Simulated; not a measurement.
# ZrTiGe4: a closer look at a trial structure

Aim: for this structure of ZrTiGe4, see whether it has a gap, which orbitals make up the states near it and how charge is shared, tighten the relaxation, test it by its phonons and get its elastic tensor.

Computed with an electronic-structure code (DFT PBE, scalar-relativistic, plane waves, PAW, unless a step's input says otherwise).

3 further runs of the same task are left out: 1 that didn't finish, 2 set aside as unsound or not needed.

## (1) The system as given

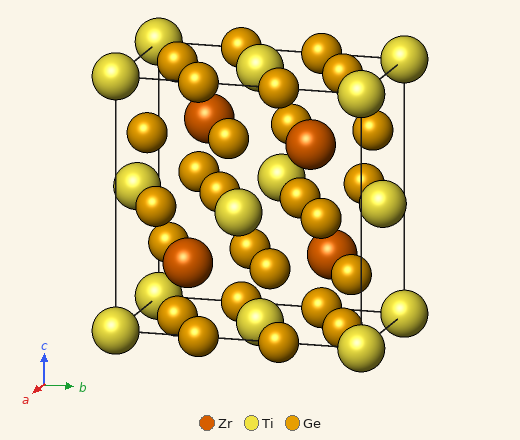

Start, viewed slightly off an axis; zirconium orange, titanium yellow, germanium amber. Atoms on the faces are drawn again on the opposite ones. The cell drawn here is the conventional one.

As a file:

```
CELL_PARAMETERS angstrom
0.00000 4.52627 4.42826
2.59122 0.00000 4.42826
2.59122 4.52627 0.00000
ATOMIC_POSITIONS crystal
Zr 0.25000 0.25000 0.25000
Ti 0.00000 0.00000 0.00000
Ge 0.66347 0.66347 0.33653
Ge 0.33653 0.33653 0.66347
Ge 0.58431 0.58431 0.91569
Ge 0.91569 0.91569 0.58431
```

The cell was relaxed beforehand at this level, from a generated guess; it needn't be the stable form of this composition. At a tolerance of 0.05 Å it has space group F222 (No. 22); it has 17.31 Å³/atom, an uncorrected energy of -0.47 eV/atom over the elements.

## (2) Bands, states and charges

input.yaml

```yaml
crystal:
  lattice:
    - [0.0, 4.5262726573, 4.4282583342]
    - [2.591221023, 0.0, 4.4282583342]
    - [2.591221023, 4.5262726573, 0.0]
  atoms:
    - { symbol: Zr, position: [0.25, 0.25, 0.25] }
    - { symbol: Ti, position: [0.0, 0.0, 0.0] }
    - { symbol: Ge, position: [0.6634708338, 0.6634708338, 0.3365291662] }
    - { symbol: Ge, position: [0.3365291662, 0.3365291662, 0.6634708338] }
    - { symbol: Ge, position: [0.5843098971, 0.5843098971, 0.9156901029] }
    - { symbol: Ge, position: [0.9156901029, 0.9156901029, 0.5843098971] }
basis:
  ecutwfc: 420
kpoints:
  mp_grid: { grid: [10, 10, 10] }
  band_path:
    path:
      - [[0.0, 0.0, 0.0], [-0.5, -0.5, 0.0], [0.0, -0.5, 0.5], [0.5, 0.0, 0.5], [0.0, 0.0, 0.0], [0.0, 0.41753646, 0.41753646]]
      - [[0.0, -0.41753646, 0.58246354], [0.0, -0.5, 0.5]]
      - [[-0.5, -0.5, 0.0], [-0.5, -0.25366719, 0.24633281]]
      - [[0.5, 0.25366719, 0.75366719], [0.5, 0.0, 0.5]]
    npoints: 14
hamiltonian:
  xc: pbe
scf:
  occupations: { method: gaussian, width: 0.1 }
  n_extra_bands: 15
output:
  forces: true
  stress: true
  eigenvalues: true
  populations: true
  dos: { projected: true, de: 0.02, nscf_kmesh: { grid: [12, 12, 12] } }
  bader: true
  write_density: true
  write_potential: true
  elf: true
  volumetric_format: npy
```

Command:

```
$ dft run input.yaml --threads 1 --pin off --max-ram 2560MiB --backend cpu --events-out ev --progress --plain --runs-dir out
```

Log:

```text
Warning: RAYON_NUM_THREADS=1 ignored (pool sized by the plan → 1); use --threads N
scf.n_extra_bands = 15 over 40 filled bands (N_el = 80.0): the run solves 55 bands
Engine: dft, x86_64-unknown-linux-gnu
Pseudopotentials: kind: paw
Pseudopotential: Zr, paw, valence charge 12, recommended cutoff 420 eV (normal), Zr.paw
Pseudopotential: Ti, paw, valence charge 12, recommended cutoff 420 eV (normal), Ti.paw
Pseudopotential: Ge, paw, valence charge 14, recommended cutoff 420 eV (normal), Ge.paw
Functional definition: PBE
  parameter kappa = 0.804
  parameter beta = 0.06672455060314922
  exchange = pbe_x(kappa = kappa, mu = beta*pi^2/3)
  correlation = pbe_c(beta = beta)
Crystal: 6 atoms, lattice volume = 103.874 Å³
Basis set: ecut = 420 eV, 2041 PW (Γ), exchange–correlation on 90×72×72 points (8 copies of the dense FFT grid, shifted against one another)
Bands: 55, of which v1, the nominal top of the filled ones, is band 40 counted from 1 (39 counted from 0)
Symmetry: 4 space group operations
Space group: F222 (ITA 22), of the structure as read, at distance tolerance 4.7e-5 Å
k-points: 171 of 1000 (time reversal used)
Non-local potential: Zr, projectors of the file, l = 0: 3, l = 1: 2, l = 2: 2, l = 3: 2
Non-local potential: Ti, projectors of the file, l = 0: 3, l = 1: 2, l = 2: 3, l = 3: 1
Non-local potential: Ge, projectors of the file, l = 0: 2, l = 1: 2, l = 2: 3, l = 3: 1
PAW form: soft (Blöchl's): semilocal exchange-correlation on the pseudo side does not see the compensation charge
PAW one-centre angular grid: Zr, 590 points (default); XC on 64 Gauss nodes
PAW one-centre angular grid: Ti, 590 points (default); XC on 64 Gauss nodes
PAW one-centre angular grid: Ge, 590 points (default); XC on 64 Gauss nodes
Initial density: superposition of atomic densities (neutral atoms: chi_scale 0, normalization atom), corrected by the library's trained network
Initial wavefunctions: pseudopotential atomic-orbital guess
Functional: x = pbe(κ = 0.804, μ = 0.2195149727645171), c = pbe(β = 0.06672455060314922)
SCF iter   1: F=—  HF=-23866.238444 eV  |F-HF|=—  |Δ(HF+E_count)|=         —  Δρ=4.66e-3  dr2=3.73e-2  ethr=1.77e-3  ⟨swp⟩=5.3  Hψ=37586  notcnv=0  defer=281
preconditioner: auto → Kerker (q_TF=auto, 2.612 Å⁻¹)  [metal: Δε(μ)=0.000 eV  Ē_g=21.458 eV  σ=0.100 eV  W_gap=0.00  n_scr=34 (ndim 8)  ℏωp=30.5 eV  f_vac=0.000  D(μ)=1.99/eV (n_scr^D=12)]
SCF iter   2: F=—  HF=-23866.237300 eV  |F-HF|=—  |Δ(HF+E_count)|=   1.14e-3  Δρ=2.65e-3  dr2=1.30e-2  ethr=4.66e-5  ⟨swp⟩=1.0  Hψ=10944  notcnv=0  defer=331
SCF iter   3: F=—  HF=-23866.236643 eV  |F-HF|=—  |Δ(HF+E_count)|=   6.57e-4  Δρ=3.23e-4  dr2=1.78e-4  ethr=1.63e-5  ⟨swp⟩=1.8  Hψ=8446  notcnv=0  defer=331
SCF iter   4: F=—  HF=-23866.236617 eV  |F-HF|=—  |Δ(HF+E_count)|=   2.60e-5  Δρ=1.16e-4  dr2=1.52e-5  ethr=2.23e-7  ⟨swp⟩=2.0  Hψ=13635  notcnv=0  defer=331
SCF iter   5: F=—  HF=-23866.236597 eV  |F-HF|=—  |Δ(HF+E_count)|=   2.00e-5  Δρ=4.95e-5  dr2=4.01e-6  ethr=1.90e-8  ⟨swp⟩=2.0  Hψ=13450  notcnv=0  defer=331
SCF iter   6: F=—  HF=-23866.236597 eV  |F-HF|=—  |Δ(HF+E_count)|=   5.43e-7  Δρ=9.56e-6  dr2=1.51e-7  ethr=5.01e-9  ⟨swp⟩=2.0  Hψ=9921  notcnv=0  defer=331
SCF iter   7: F=-23866.236597 eV  HF=-23866.236597 eV  |F-HF|=2.55e-9  |Δ(HF+E_count)|=   1.69e-8  Δρ=2.33e-6  dr2=6.84e-9  ethr=1.25e-10  ⟨swp⟩=11.0  Hψ=56490  notcnv=0
SCF 1 converged in 7 iterations: F = -23866.236597 eV  dr2 = 6.84e-9
NSCF: frozen V_eff on 116 k-points
NSCF: frozen V_eff on 280 k-points
SCF converged after 7 iterations
Free energy (F): -23866.236597 eV
Harris-Foulkes:  -23866.236597 eV  (|F-HF|=2.55e-9)
Internal energy: -23866.226770 eV  (E = F + TS)
E sigma→0 (E₀):  -23866.231683 eV
Entropy (-TS):   -0.009827 eV (-1.638 meV/atom)
Fermi energy:    13.453375 eV
--- Per-component energies (eV) ---
  E_band       = -564.833452
  E_kinetic    = 1054.640777
  E_local      = -9625.202051  (includes V_loc(G=0)·N_el)
  E_nonlocal   = 1758.897198
  E_hartree    = 4160.181754
  E_xc         = -565.260602
  E_vxc        = -576.627706  (∫ρ·V_xc dr)
  E_paw        = -12077.989492  (= ΣΔE_a)
  E_vpaw       = -1496.904046  (= ΣTr[D̂ρ^β])
  E_aug_tail   = 0.001532  (compensation charges beyond the density's cutoff)
  E_ewald      = -8571.495887
  E_smearing   = -0.009827  (= −TS)
  E_closure    = -0.000000  (closes the sum)
  Σ components = -23866.236597   (vs F -23866.236597, Δ=0.00e0)
--- Forces (eV/Å), atoms counted from 1 ---
  atom   1  Zr     0.00000000     0.00000000     0.00000000
  atom   2  Ti     0.00000000     0.00000000     0.00000000
  atom   3  Ge     0.00000000     0.00000000    -0.00002651
  atom   4  Ge     0.00000000     0.00000000     0.00002651
  atom   5  Ge     0.00000000     0.00000000     0.00002526
  atom   6  Ge     0.00000000     0.00000000    -0.00002526
  max |Σ_I F_I| component: 0.00e0 eV/Å
--- Stress (GPa, compression-positive) ---
        0.010521       0.000000       0.000000
        0.000000      -0.003565       0.000000
        0.000000       0.000000       0.005181
  P = ⅓ Tr σ = 0.0040 GPa (0.040 kbar)
--- Band table (eV; the first three rows and the last of 171) ---
  k-point 0: bands = ["-43.4023", "-34.9595", "-19.6850", "-19.6826", "-19.6619", "-13.1165", "-13.1035", "-13.0961", "-10.8975", "-10.8773", "-10.8389", "-10.8383", "-10.8116", "-10.8054", "-10.8015", "-10.8005", "-10.7920", "-10.7841", "-10.7636", "-10.7486", "-10.7483", "-10.7476", "-10.7404", "-10.7373", "-10.7312", "-10.7241", "-10.7190", "-10.6894", "1.2212", "6.0302", "6.3389", "8.2782", "8.7422", "9.0562", "9.9955", "11.3767", "11.5262", "11.5497", "12.0413", "12.3773", "12.5907", "15.2945", "15.5343", "15.9086", "16.2629", "17.0576", "17.2598", "17.3394", "17.6276", "18.1391", "18.2289", "18.4998", "18.5338", "19.8870", "20.0307"]
  k-point 1: bands = ["-43.4023", "-34.9594", "-19.6850", "-19.6828", "-19.6620", "-13.1187", "-13.1046", "-13.0949", "-10.8975", "-10.8788", "-10.8377", "-10.8347", "-10.8165", "-10.8079", "-10.8008", "-10.7976", "-10.7929", "-10.7828", "-10.7645", "-10.7503", "-10.7472", "-10.7454", "-10.7411", "-10.7381", "-10.7314", "-10.7215", "-10.7193", "-10.6907", "1.3150", "5.9350", "6.2145", "7.7502", "9.0349", "9.4395", "10.0900", "11.1171", "11.3824", "11.7511", "12.2520", "12.3906", "12.5862", "15.2058", "15.5369", "15.9381", "16.2323", "16.7383", "16.9686", "17.4888", "17.7858", "18.1763", "18.3794", "18.6728", "18.8142", "20.1190", "20.2754"]
  k-point 2: bands = ["-43.4023", "-34.9594", "-19.6850", "-19.6831", "-19.6624", "-13.1243", "-13.1064", "-13.0929", "-10.8968", "-10.8811", "-10.8404", "-10.8295", "-10.8189", "-10.8124", "-10.8011", "-10.7955", "-10.7904", "-10.7800", "-10.7651", "-10.7529", "-10.7466", "-10.7450", "-10.7426", "-10.7362", "-10.7308", "-10.7198", "-10.7170", "-10.6940", "1.5901", "5.6734", "5.8471", "7.2689", "9.1832", "9.7991", "10.4006", "10.8761", "11.5390", "11.8949", "12.3721", "12.5001", "12.8738", "14.9482", "15.4653", "15.7839", "16.2220", "16.3421", "16.7472", "17.4099", "18.0243", "18.4610", "18.6241", "19.2032", "19.4689", "20.2095", "20.7340"]
  k-point 170: bands = ["-43.4023", "-34.9593", "-19.6857", "-19.6829", "-19.6617", "-13.1172", "-13.1013", "-13.1003", "-10.8911", "-10.8896", "-10.8393", "-10.8314", "-10.8280", "-10.8273", "-10.8003", "-10.7963", "-10.7949", "-10.7914", "-10.7549", "-10.7476", "-10.7441", "-10.7440", "-10.7352", "-10.7328", "-10.7298", "-10.7293", "-10.7034", "-10.7029", "2.9502", "2.9760", "6.9980", "7.0041", "9.2611", "9.3648", "11.1626", "11.1675", "11.1801", "11.7270", "12.5184", "12.6174", "14.4936", "14.8312", "15.4724", "16.0147", "16.5976", "16.6024", "16.6250", "16.8401", "18.2039", "18.2307", "18.4366", "18.4784", "18.9336", "19.6877", "20.4520"]
--- Löwdin populations: 6 sites ---
  site symbol       q [e]
     0     Zr     11.7623
     1     Ti     11.3975
     2     Ge     14.1445
     3     Ge     14.1445
     4     Ge     14.1621
     5     Ge     14.1621
  spilling = 0.002837 (of n_electrons = 80.000000)
--- Bader charges: 6 sites ---
  site symbol  charge [e]  shift [e]
     0     Zr      1.2464     0.0002
     1     Ti      1.1657     0.0036
     2     Ge     -0.5966     0.0003
     3     Ge     -0.5965     0.0003
     4     Ge     -0.6094     0.0014
     5     Ge     -0.6095     0.0014
  estimated error of the sums over rays = 8.8e-4 e
```

It took 5.7 min on 1 thread of Intel Xeon at 2.70GHz, shared host; peak memory 1.3 GiB.

By site:

| atom | Löwdin electrons | Bader charge (e) | Bader volume (Å³) |
| --- | --- | --- | --- |
| Zr1 | 11.76 | +1.25 | 14.8 |
| Ti2 | 11.40 | +1.17 | 11.9 |
| Ge3 | 14.14 | -0.60 | 19.3 |
| Ge4 | 14.14 | -0.60 | 19.3 |
| Ge5 | 14.16 | -0.61 | 19.3 |
| Ge6 | 14.16 | -0.61 | 19.3 |

The Löwdin counts miss 0.23 of the 80 electrons, which the atomic orbitals do not span, so they are no charges.

From bands.tsv, the levels nearest the Fermi level at the path's corners, in eV from the Fermi level:

```tsv
point	band 37	band 38	band 39	band 40	band 41	band 42	band 43	band 44
Γ	-1.93	-1.90	-1.41	-1.08	-0.86	1.84	2.08	2.46
Y	-2.27	-1.73	-0.94	-0.84	1.04	1.38	2.02	2.56
T	-1.40	-1.05	-0.67	-0.46	0.99	1.10	1.58	1.94
Z	-1.52	-1.34	-0.84	-0.64	0.86	0.95	2.61	2.68
Γ	-1.93	-1.90	-1.41	-1.08	-0.86	1.84	2.08	2.46
Σ0	-1.25	-0.50	-0.11	0.08	0.90	1.09	1.35	2.25
U0	-1.25	-0.50	-0.11	0.08	0.90	1.09	1.35	2.25
T	-1.40	-1.05	-0.67	-0.46	0.99	1.10	1.58	1.94
Y	-2.27	-1.73	-0.94	-0.84	1.04	1.38	2.02	2.56
C0	-1.85	-1.53	-1.46	-1.39	0.93	0.99	1.71	2.10
A0	-1.85	-1.53	-1.46	-1.39	0.93	0.99	1.71	2.10
Z	-1.52	-1.34	-0.84	-0.64	0.86	0.95	2.61	2.68
```

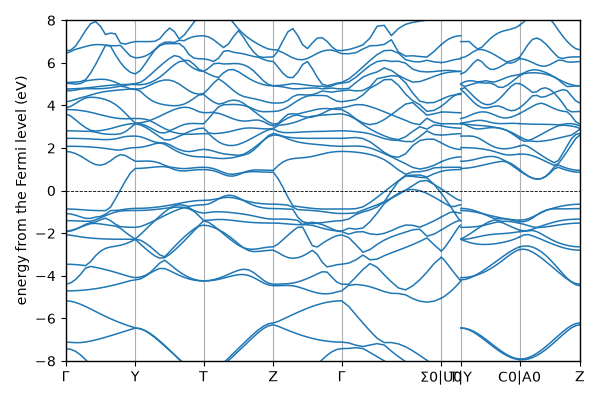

Bands along the path. Deeper bands lie below the window drawn.

States per cell in windows of 1 eV, from dos.tsv and pdos.tsv (zero at the Fermi level):

```
from  to  total  Zr 4d  Ti 3d  Ge 4s  Ge 4p
  -8  -7   1.43   0.12   0.06   0.89   0.30
  -7  -6   1.42   0.11   0.06   0.93   0.26
  -6  -5   0.17   0.02   0.01   0.10   0.04
  -5  -4   1.93   0.18   0.10   0.12   1.37
  -4  -3   2.44   0.26   0.15   0.24   1.61
  -3  -2   3.06   0.47   0.29   0.25   1.89
  -2  -1   4.79   1.03   0.95   0.17   2.48
  -1   0   3.76   0.94   1.31   0.10   1.30
   0   1   2.35   0.50   0.99   0.15   0.63
   1   2   4.05   0.73   1.92   0.37   0.90
   2   3   5.40   1.30   2.28   0.47   1.15
   3   4   4.13   1.14   0.87   0.41   1.32
   4   5   3.86   0.94   0.36   0.29   1.56
   5   6   4.09   0.78   0.25   0.16   2.03
```

A further 61 or so states lie below the table's range.

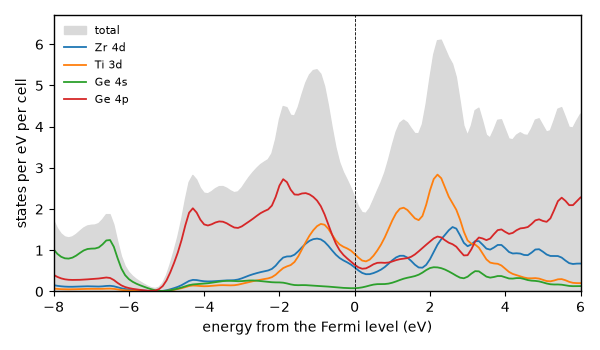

Total and projected density of states, smoothed over about 0.40 eV.

The maps below are laid out on this run's own conventional cell (a, b, c = 5.182, 8.857, 9.053 Å).

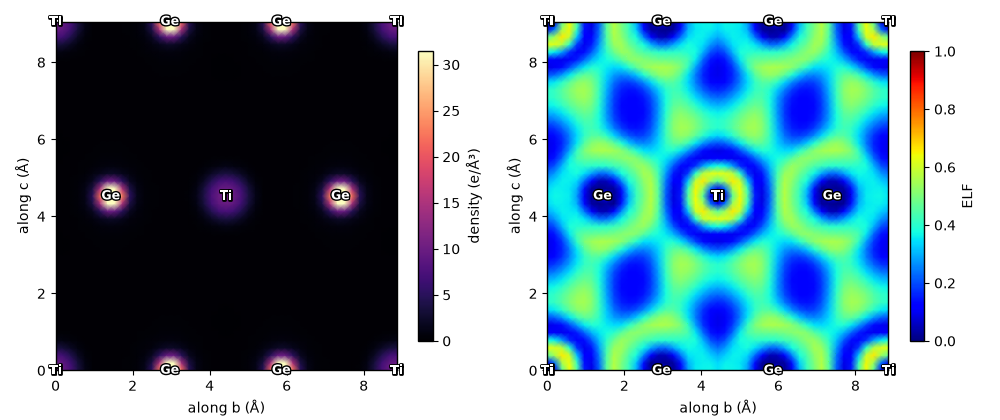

Density (left) and ELF (right) in a lattice plane of the grid's cell (edges 8.86 and 9.05 Å, at 0.000 of the third edge), which holds Ti and Ge. Only atoms in the plane are labelled; the density scale stops at 31.46 e/Å³. Both are smooth fields of the valence electrons: close to the nuclei they are not physical.

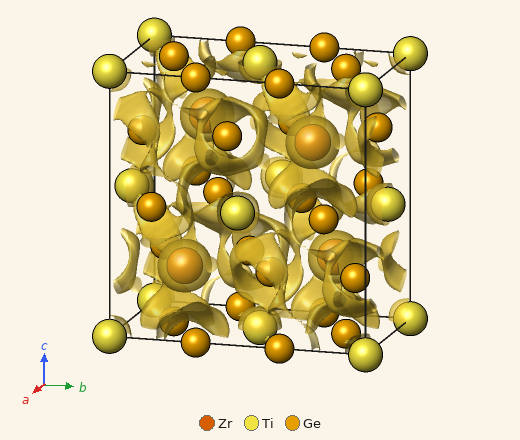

Surface of ELF = 0.52, drawn in one cell.

The highest ELF values outside the cores: 0.61 beside Ge, off the lines to its neighbours, 1.3 Å from Ge; 0.58 on the Ge–Ti line, 1.3 Å from Ge; 0.56 on the Ge–Ge line, 1.4 Å from Ge.

(Part 1 of 4 ends here.)
